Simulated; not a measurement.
# 1T-PbI2 bilayer (AA) in a perpendicular field, part 2 of 4

What dipole does a perpendicular field induce in the 1T-PbI2 bilayer (AA), and does the gap follow? A positive field points along +c.

Plane-wave DFT, PBE-D3(BJ), built-in PAW (the session's first sound run).

So far, gap on the k-mesh (eV): step 2 (relaxing the slab) 2.45.

### 3. Atoms held, field 0

A sawtooth potential applies the field, turning back in the middle of the vacuum. With the dipole correction the typed value is the field outside the slab. The induced dipole is small, so the SCF threshold is tight.

The cell differs from the one that the last finished run ended in (c 44.778 → 28.808 Å).

File input.yaml:

```yaml
crystal:
  lattice:
    - [4.5543712442, 0.0, 0.0]
    - [-2.2771856221, 3.9442011957, 0.0]
    - [0.0, 0.0, 28.8084662822]
  atoms:
    - { symbol: I, position: [0.6666666667, 0.3333333333, 0.312408162] }
    - { symbol: Pb, position: [0.0, 0.0, 0.3783826026] }
    - { symbol: I, position: [0.3333333333, 0.6666666667, 0.4441614418] }
    - { symbol: I, position: [0.6666666667, 0.3333333333, 0.5558385582] }
    - { symbol: Pb, position: [0.0, 0.0, 0.6216173974] }
    - { symbol: I, position: [0.3333333333, 0.6666666667, 0.687591838] }
kpoints:
  mp_grid: { grid: [12, 12, 1] }
  band_path:
    path: [[0, 0, 0], [0.5, 0, 0], [0.33333333, 0.33333333, 0], [0, 0, 0]]
    npoints: 16
hamiltonian:
  xc: pbe
  dispersion: d3bj
scf:
  occupations: { method: fermi_dirac, width: 0.05 }
  convergence: { dr2_threshold: 1.0e-10 }
efield:
  axis: 3
  dipole_correction: true
  ramp_position: 0.97
  ramp_width: 0.06
  amplitude: 0
output:
  dos: { projected: true, e_range: [-6, 5] }
  bader: true
  write_potential: true
  write_density: true
  volumetric_format: npy
  elf: true
```

On the command line:

```
$ dft run input.yaml --threads 4 --pin off --max-ram 12288MiB --backend cpu --events-out ev --progress --plain --runs-dir out
```

Numbers of over 12 decimals in the logs are rounded to 6 here.

The program printed:

```text
[...]
Crystal: 6 atoms, lattice volume = 517.497 Å³
Basis set: ecut = 420 eV, 10159 PW (Γ)
Bands: 58, of which v1, the nominal top of the filled ones, is band 48 counted from 1 (47 counted from 0)
Symmetry: 6 space group operations
k-points: 19 of 144 (time reversal used)
[...]
SCF iter   1: F=—  HF=-53869.964668 eV  |F-HF|=—  |Δ(HF+E_count)|=         —  Δρ=5.74e-4  dr2=8.31e-3  ethr=1.77e-3  p=0.000 e·Å  D=6.35e-14 V/Å  ΔV_dip=-0.00 eV  dr2_dipole=3.56e-8  V_vac-E_F(+/−)=5.09/5.09 eV  ⟨swp⟩=13.0  Hψ=5848  notcnv=0
efield: sawtooth ramp at fractional position 0.9700 (set: `efield.ramp_position`, or a place that a band, a saddle search or an elastic batch's reference lends), width 0.0600; the density the first Hamiltonian is built on has a dipole p = 0.000 e·Å; the dipole correction subtracts the counter field D = 6.35e-14 V/Å, which shifts the + side's vacuum level by -0.00 eV against the − side's; the planar-averaged density in the ramp window peaks in size at 1.4e-6 e/Å³
[...]
SCF iter   2: F=—  HF=-53869.968160 eV  |F-HF|=—  |Δ(HF+E_count)|=   3.49e-3  Δρ=5.66e-4  dr2=1.12e-2  ethr=8.65e-6  p=-0.000 e·Å  D=-4.37e-5 V/Å  ΔV_dip=0.00 eV  dr2_dipole=2.49e-7  V_vac-E_F(+/−)=4.96/4.96 eV  ⟨swp⟩=2.9  Hψ=2403  notcnv=0  defer=67
[...]
SCF iter  11: F=-53869.967276 eV  HF=-53869.967276 eV  |F-HF|=1.02e-10  |Δ(HF+E_count)|=  4.29e-10  Δρ=5.71e-8  dr2=1.74e-11  ethr=1.00e-12  p=-0.000 e·Å  D=-5.48e-8 V/Å  ΔV_dip=0.00 eV  dr2_dipole=8.20e-15  V_vac-E_F(+/−)=4.95/4.95 eV  ⟨swp⟩=13.7  Hψ=3996  notcnv=0
SCF 1 converged in 11 iterations: F = -53869.967276 eV  dr2 = 1.74e-11
[...]
NSCF: frozen V_eff on 49 k-points
efield: sawtooth ramp at fractional position 0.9700 (kept from the solve that this one continues, or follows in the run), width 0.0600; the density the first Hamiltonian is built on has a dipole p = -0.000 e·Å; the dipole correction subtracts the counter field D = -5.48e-8 V/Å, which shifts the + side's vacuum level by +0.00 eV against the − side's; the planar-averaged density in the ramp window peaks in size at 1.0e-6 e/Å³
[...]
SCF converged after 11 iterations
Free energy (F): -53869.967276 eV
[...]
Internal energy: -53869.967276 eV  (E = F + TS)
E sigma→0 (E₀):  -53869.967276 eV
Fermi energy:    0.504300 eV
Dipole field:    D = 0.000000 V/Å  (p = 0.000000 e·Å, saw-weighted, corrected)
Work function:   Φ+ = 4.9545 eV   Φ− = 4.9545 eV
Levels:          The Fermi level and band energies are counted from a zero that moves with the ramp; work functions are not
[...]
--- Band table (eV; the first three rows and the last of 19) ---
  k-point 0: bands = [... 44 lower, -1.4366, -1.3790, -1.3790, -0.8227, 1.6491, 1.7921, 2.5685, 2.5685, ... 6 higher]
  k-point 1: bands = [... 44 lower, -1.4516, -1.3571, -1.0911, -0.7968, 1.8691, 1.9741, 2.5444, 2.6304, ... 6 higher]
  k-point 2: bands = [... 44 lower, -1.4736, -1.3501, -0.9499, -0.8182, 2.1042, 2.2984, 2.6458, 2.7817, ... 6 higher]
  k-point 18: bands = [... 44 lower, -1.6105, -1.6105, -1.2466, -0.9222, 2.7804, 2.7804, 3.2483, 3.2483, ... 6 higher]
--- Bader charges: 6 sites ---
  site symbol  charge [e]  shift [e]
     0      I     -0.4661     0.0000
     1     Pb      0.9287     0.0000
     2      I     -0.4626     0.0000
     3      I     -0.4626     0.0000
     4     Pb      0.9287     0.0000
     5      I     -0.4661     0.0000
  estimated error of the sums over rays = 3.7e-4 e
```

It took 23 s on 4 threads of Intel Xeon 6975P-C (Granite Rapids), shared host; peak memory 1.6 GiB; 91 s of CPU time.

Numbers from this step:

```
dipole along the normal            : 5.99e-8 e·Å
gap along the path                 : 2.447 eV
smallest direct gap along the path : 2.472 eV
ionisation energy, upper face      : 6.256 eV
electron affinity, upper face      : 3.810 eV
gap, the smaller of path and mesh  : 2.446 eV
```

Running mean over a fixed 2.7 Å (it still follows the layers) of the planar mean; the ramp of the sawtooth is left out. Table of electron's electrostatic potential energy less the Fermi level by z:

| z (Å) | electron's electrostatic potential energy less the Fermi level (eV) |
| --- | --- |
| 4 | 4.95 |
| 5 | 4.95 |
| 6 | 4.91 |
| 7 | 4.16 |
| 8 | 2.15 |
| 9 | -0.346 |
| 10 | -2.96 |
| 11 | -3.50 |
| 12 | -2.65 |
| 13 | 0.163 |
| 14 | 1.79 |
| 15 | 1.67 |
| 16 | -0.377 |
| 17 | -2.99 |
| 18 | -3.50 |
| 19 | -2.63 |
| 20 | 0.220 |
| 21 | 2.57 |
| 22 | 4.47 |
| 23 | 4.93 |
| 24 | 4.95 |
| 25 | 4.95 |

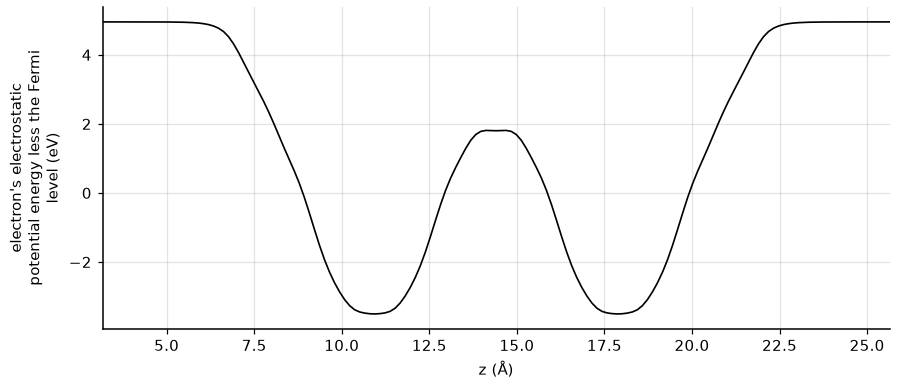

Electron's electrostatic potential energy less the Fermi level, plotted against z.

The density of states has structure finer than the step of the table below, so its rows give means over 0.5 eV, whole bins alone (the curve runs from -6 to 3.13 eV). Peaks (eV: height): -3.44: 12.9, -2.47: 15.7, -2.09: 35.3, -1.45: 18.9, 2.05: 12.1, 2.55: 34.5, 2.63: 19.7.

The density of states by energy, zero at the Fermi level of the run, which the smearing sets inside the gap; means over each step:

| energy (eV) | density of states (states/eV a cell) |
| --- | --- |
| -5.0 | 0 |
| -4.5 | 0.576 |
| -4.0 | 4.81 |
| -3.5 | 6.97 |
| -3.0 | 8.09 |
| -2.5 | 8.91 |
| -2.0 | 11.6 |
| -1.5 | 7.09 |
| -1.0 | 0 |
| -0.5 | 0 |
| 0.0 | 0 |
| 0.5 | 0 |
| 1.0 | 0.0193 |
| 1.5 | 1.19 |
| 2.0 | 7.08 |
| 2.5 | 11.3 |

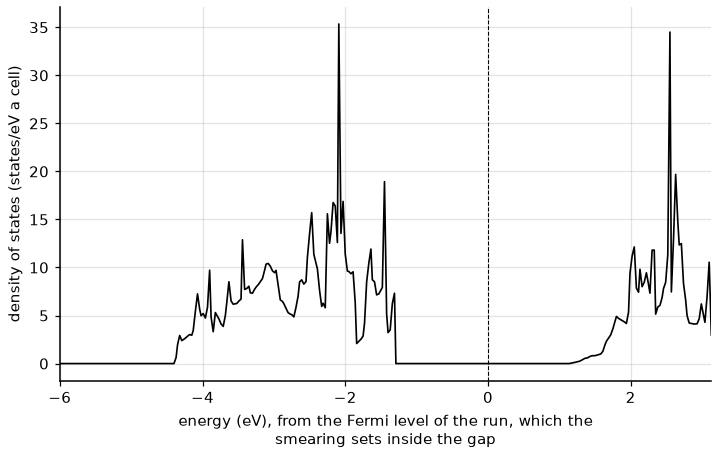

Density of states, plotted against energy.

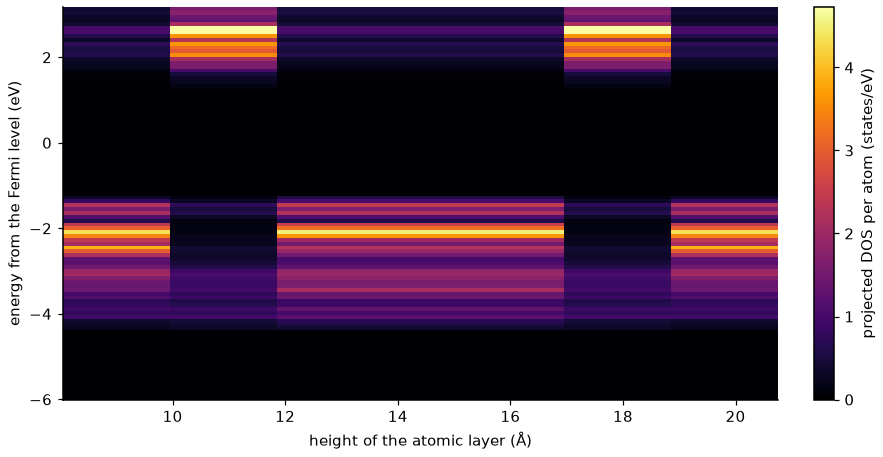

Projected DOS per atom over height of the atomic layer and energy from the Fermi level. Layers: I Pb I I Pb I from below.

The electronic bands at the labelled points (eV, zero at the Fermi level of the run, which the smearing sets inside the gap):

| point | band 45 | band 46 | band 47 | band 48 | band 49 | band 50 | band 51 | band 52 |
| --- | --- | --- | --- | --- | --- | --- | --- | --- |
| Γ | -1.94 | -1.88 | -1.88 | -1.33 | 1.14 | 1.29 | 2.06 | 2.06 |
| M | -2.17 | -2.04 | -1.98 | -1.73 | 1.78 | 1.98 | 2.56 | 2.60 |
| K | -2.11 | -2.11 | -1.75 | -1.43 | 2.28 | 2.28 | 2.74 | 2.74 |
| Γ | -1.94 | -1.88 | -1.88 | -1.33 | 1.14 | 1.29 | 2.06 | 2.06 |

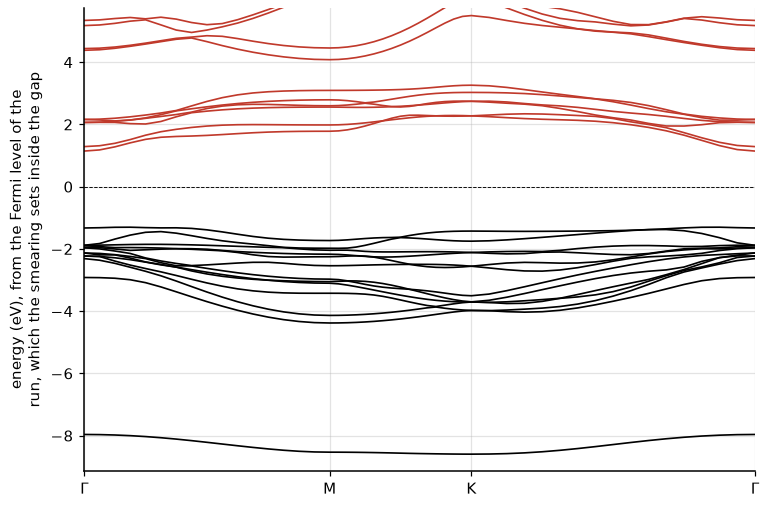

Electronic bands along the path; lines of filled and empty bands in two colours.

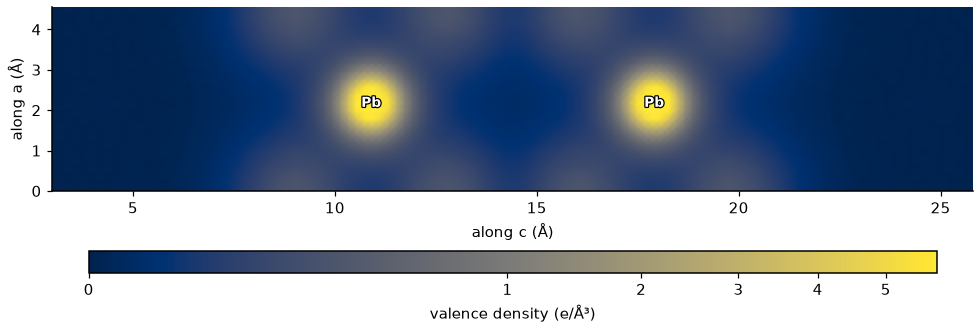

Valence density in the ca plane at fractional y = 0.000, with atoms of Pb within 0.2 Å of it. It is the smooth field of the valence electrons, not physical close to the nuclei. The map starts off the cell's origin, so that atoms lie inside it. The colour scale is stretched toward low values. The far vacuum is left out of the map.

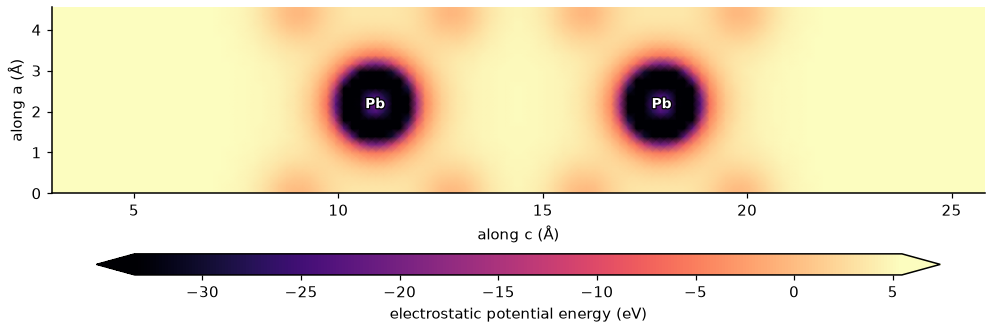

Electrostatic potential energy in the ca plane at fractional y = 0.000, with atoms of Pb within 0.2 Å of it. With pseudopotentials it is smooth inside the atoms' cores, unlike the true potential. The map starts off the cell's origin, so that atoms lie inside it. The far vacuum is left out of the map.

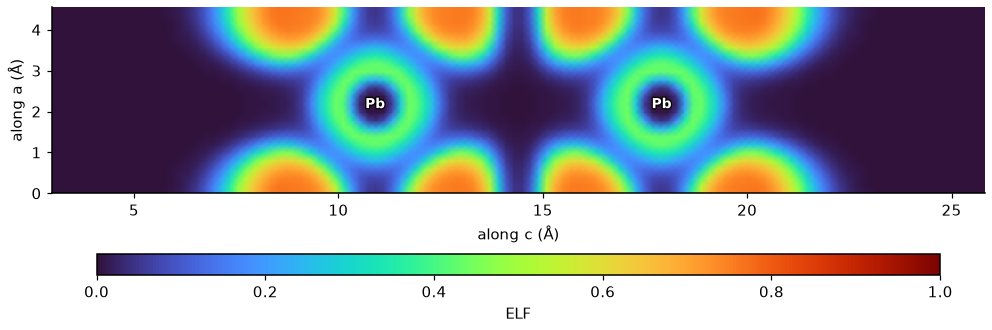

ELF in the ca plane at fractional y = 0.000, with atoms of Pb within 0.2 Å of it. It is the smooth field of the valence electrons, not physical close to the nuclei. The map starts off the cell's origin, so that atoms lie inside it. The far vacuum is left out of the map.

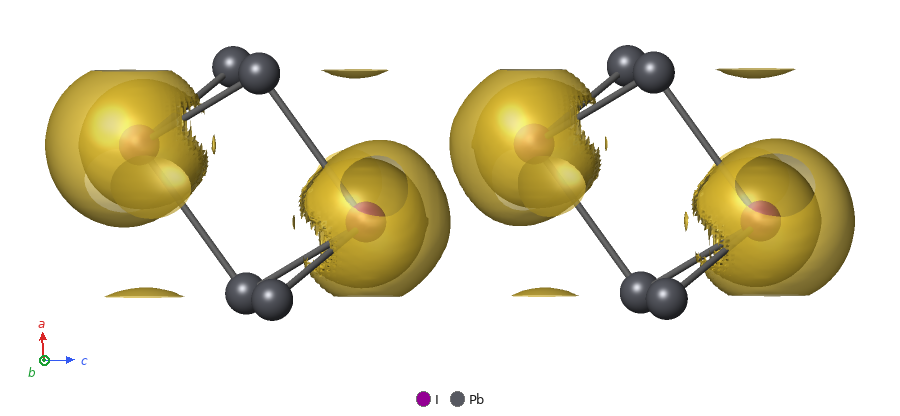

Surface of ELF = 0.72.

The gap is 2.45 eV, with the valence edge 6.26 eV and the conduction edge 3.81 eV under the upper vacuum level. Spin-orbit coupling, left out in this run, matters for the bands of elements this heavy.

### 4. Single point, field 0.03 V/Å

Changes to input.yaml since step 3:

```diff
@@ -28,6 +28,4 @@
   ramp_width: 0.06
-  amplitude: 0
+  amplitude: 0.03
 output:
-  dos: { projected: true, e_range: [-6, 5] }
-  bader: true
   write_potential: true
@@ -35,2 +33 @@
   volumetric_format: npy
-  elf: true
```

The program printed:

```text
[...]
Crystal: 6 atoms, lattice volume = 517.497 Å³
Basis set: ecut = 420 eV, 10159 PW (Γ)
Bands: 58, of which v1, the nominal top of the filled ones, is band 48 counted from 1 (47 counted from 0)
Symmetry: 6 space group operations
k-points: 19 of 144 (time reversal used)
[...]
k-point 0: bands = [... 44 lower, -1.4361, -1.3741, -1.3741, -0.8223, 1.6463, 1.7949, 2.5644, 2.5644, ... 6 higher]
  k-point 1: bands = [... 44 lower, -1.4555, -1.3529, -1.0916, -0.7958, 1.8654, 1.9777, 2.5399, 2.6275, ... 6 higher]
  k-point 2: bands = [... 44 lower, -1.4767, -1.3469, -0.9524, -0.8155, 2.1021, 2.3003, 2.6440, 2.7781, ... 6 higher]
  k-point 18: bands = [... 44 lower, -1.6122, -1.6070, -1.2479, -0.9209, 2.7777, 2.7812, 3.2473, 3.2511, ... 6 higher]
[key lines of the parts left out:]
SCF converged after 13 iterations
Free energy (F): -53869.967784 eV
Fermi energy:    0.503994 eV
Dipole field:    D = 0.011844 V/Å  (p = 0.033871 e·Å, saw-weighted, corrected)
```

The job ended after 18 s (4 threads; peak memory 1.4 GiB; 71 s of CPU time).

The dipole is 0.0339 e·Å, and the gap 2.442 eV.

### 5. Atoms held, field -0.03 V/Å

Changes to input.yaml since step 4:

```diff
@@ -28,3 +28,3 @@
   ramp_width: 0.06
-  amplitude: 0.03
+  amplitude: -0.03
 output:
```

The program printed:

```text
[...]
Crystal: 6 atoms, lattice volume = 517.497 Å³
Basis set: ecut = 420 eV, 10159 PW (Γ)
Bands: 58, of which v1, the nominal top of the filled ones, is band 48 counted from 1 (47 counted from 0)
Symmetry: 6 space group operations
k-points: 19 of 144 (time reversal used)
[...]
k-point 0: bands = [... 44 lower, -1.4361, -1.3741, -1.3741, -0.8223, 1.6463, 1.7949, 2.5644, 2.5644, ... 6 higher]
  k-point 1: bands = [... 44 lower, -1.4555, -1.3529, -1.0916, -0.7958, 1.8654, 1.9777, 2.5399, 2.6275, ... 6 higher]
  k-point 2: bands = [... 44 lower, -1.4767, -1.3469, -0.9524, -0.8155, 2.1021, 2.3003, 2.6440, 2.7781, ... 6 higher]
  k-point 18: bands = [... 44 lower, -1.6122, -1.6070, -1.2479, -0.9209, 2.7777, 2.7812, 3.2473, 3.2511, ... 6 higher]
[key lines of the parts left out:]
SCF converged after 13 iterations
Free energy (F): -53869.967784 eV
Fermi energy:    0.503994 eV
Dipole field:    D = -0.011844 V/Å  (p = -0.033871 e·Å, saw-weighted, corrected)
```

Elapsed: 18 s, on 4 threads; peak memory 1.4 GiB.

The dipole is -0.0339 e·Å, and the gap 2.442 eV.

### 6. Single point, field 0.15 V/Å

Changes to input.yaml since step 5:

```diff
@@ -28,3 +28,3 @@
   ramp_width: 0.06
-  amplitude: -0.03
+  amplitude: 0.15
 output:
```

The program printed:

```text
[...]
Crystal: 6 atoms, lattice volume = 517.497 Å³
Basis set: ecut = 420 eV, 10159 PW (Γ)
Bands: 58, of which v1, the nominal top of the filled ones, is band 48 counted from 1 (47 counted from 0)
Symmetry: 6 space group operations
k-points: 19 of 144 (time reversal used)
[...]
k-point 0: bands = [... 44 lower, -1.4230, -1.3076, -1.3076, -0.8124, 1.5953, 1.8442, 2.5037, 2.5037, ... 6 higher]
  k-point 1: bands = [... 44 lower, -1.5023, -1.2911, -1.1025, -0.7742, 1.8068, 2.0332, 2.4780, 2.5679, ... 6 higher]
  k-point 2: bands = [... 44 lower, -1.4908, -1.2926, -0.9967, -0.7682, 2.0600, 2.3372, 2.6076, 2.7212, ... 6 higher]
  k-point 18: bands = [... 44 lower, -1.6022, -1.5762, -1.2762, -0.8936, 2.7498, 2.7657, 3.2603, 3.2777, ... 6 higher]
[key lines of the parts left out:]
SCF converged after 13 iterations
Free energy (F): -53869.979978 eV
Fermi energy:    0.499457 eV
Dipole field:    D = 0.059222 V/Å  (p = 0.169367 e·Å, saw-weighted, corrected)
```

It took 18 s on 4 threads; peak memory 1.4 GiB.

The dipole is 0.169 e·Å, and the gap 2.359 eV.

### 7. Atoms held, field 0.25 V/Å

Changes to input.yaml since step 6:

```diff
@@ -28,3 +28,3 @@
   ramp_width: 0.06
-  amplitude: 0.15
+  amplitude: 0.25
 output:
```

The program printed:

```text
[...]
Crystal: 6 atoms, lattice volume = 517.497 Å³
Basis set: ecut = 420 eV, 10159 PW (Γ)
Bands: 58, of which v1, the nominal top of the filled ones, is band 48 counted from 1 (47 counted from 0)
Symmetry: 6 space group operations
k-points: 19 of 144 (time reversal used)
[...]
k-point 0: bands = [... 44 lower, -1.4014, -1.2384, -1.2384, -0.7944, 1.5340, 1.9023, 2.4390, 2.4390, ... 6 higher]
  k-point 1: bands = [... 44 lower, -1.4499, -1.2248, -1.1168, -0.7391, 1.7424, 2.0911, 2.4152, 2.5035, ... 6 higher]
  k-point 2: bands = [... 44 lower, -1.4787, -1.2304, -1.0471, -0.7115, 2.0034, 2.3805, 2.5622, 2.6578, ... 6 higher]
  k-point 18: bands = [... 44 lower, -1.5768, -1.5345, -1.3201, -0.8517, 2.7098, 2.7331, 3.2889, 3.3146, ... 6 higher]
[key lines of the parts left out:]
SCF converged after 14 iterations
Free energy (F): -53870.002564 eV
Fermi energy:    0.495582 eV
Dipole field:    D = 0.098728 V/Å  (p = 0.282349 e·Å, saw-weighted, corrected)
```

Run time: 19 s. Hardware: 4 threads; peak memory 1.4 GiB.

The dipole is 0.282 e·Å, and the gap 2.236 eV.

### 8. Atoms held, field -0.25 V/Å

Changes to input.yaml since step 7:

```diff
@@ -28,4 +28,6 @@
   ramp_width: 0.06
-  amplitude: 0.25
+  amplitude: -0.25
 output:
+  dos: { projected: true, e_range: [-6, 5] }
+  bader: true
   write_potential: true
@@ -33 +35,2 @@
   volumetric_format: npy
+  elf: true
```

The program printed:

```text
[...]
Crystal: 6 atoms, lattice volume = 517.497 Å³
Basis set: ecut = 420 eV, 10159 PW (Γ)
Bands: 58, of which v1, the nominal top of the filled ones, is band 48 counted from 1 (47 counted from 0)
Symmetry: 6 space group operations
k-points: 19 of 144 (time reversal used)
[...]
k-point 18: bands = [... 44 lower, -1.5768, -1.5345, -1.3201, -0.8517, 2.7098, 2.7331, 3.2889, 3.3146, ... 6 higher]
--- Bader charges: 6 sites ---
  site symbol  charge [e]  shift [e]
     0      I     -0.4491     0.0000
     1     Pb      0.9289     0.0000
     2      I     -0.4733     0.0000
     3      I     -0.4515     0.0000
     4     Pb      0.9280     0.0000
     5      I     -0.4829     0.0000
  estimated error of the sums over rays = 4.1e-4 e
[key lines of the parts left out:]
SCF converged after 14 iterations
Free energy (F): -53870.002564 eV
Fermi energy:    0.495582 eV
Dipole field:    D = -0.098728 V/Å  (p = -0.282350 e·Å, saw-weighted, corrected)
```

It took 24 s on 4 threads; peak memory 1.6 GiB; 93 s of CPU time.

The dipole is -0.282 e·Å, and the gap 2.236 eV.

(Continued in part 3 of 4.)

[Logs are printed without paths, hosts, clocks, repeated set-up lines and the standing remarks that a program may print on its own settings, such as how far it seeks lower states.]

[Hosts, paths, dates, database ids (printed as entryN), source tags and the programs' standing remarks are cut or masked in the printed files.]

[Maps of the electrostatic potential energy from the program leave out the sawtooth potential of an applied field or a dipole correction, so their vacuum need not be flat; planar profiles and work functions include it.]
